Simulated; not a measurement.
```
Cd Co Al
1.0
     4.03302    0.00000    0.00000
     0.00000    4.03302    0.00000
     0.00000    0.00000    4.03302
Cd Co Al
1 3 1
Direct
  0.00000 0.00000 0.00000
  0.00000 0.50000 0.50000
  0.50000 0.00000 0.50000
  0.50000 0.50000 0.00000
  0.50000 0.50000 0.50000
```

Space group Pm-3m; built by placing these elements on a known structure type; computed pressure about 18 GPa in this cell; computed without spin polarisation.

Method: DFT, PAW plane waves, PBEsol.

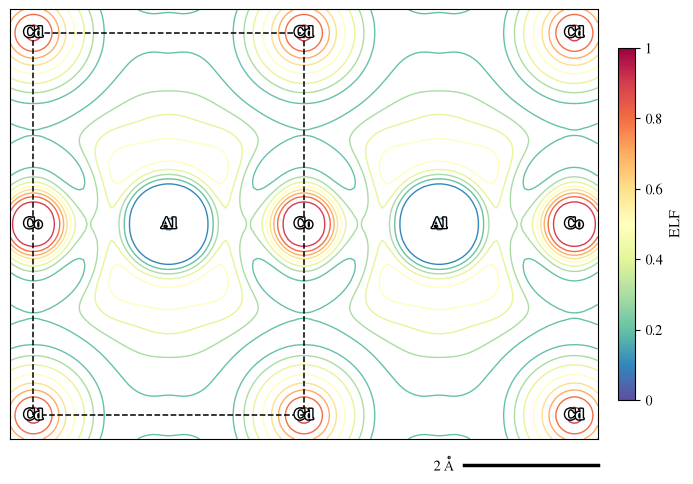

AlCdCo₃. Electron localisation function on the (011̄) plane of the conventional cell.

Q: What do the fields say about this system?

A: Atoms in the plane: Cd, Co and Al.
Al–Co (2.02 Å): the ELF is about 0.35 at the midpoint.
Cd–Co (2.85 Å): the ELF is about 0.20 at the midpoint; no shared electron pair shows on this line.
The features right at Cd and Co lie inside the PAW spheres, where the map follows smoothed inner orbitals and isn't to be read closely.

The run behind this (5 atoms in its input) needed 1.8 min (wall time) on one thread (processor not recorded). The program was a development build.
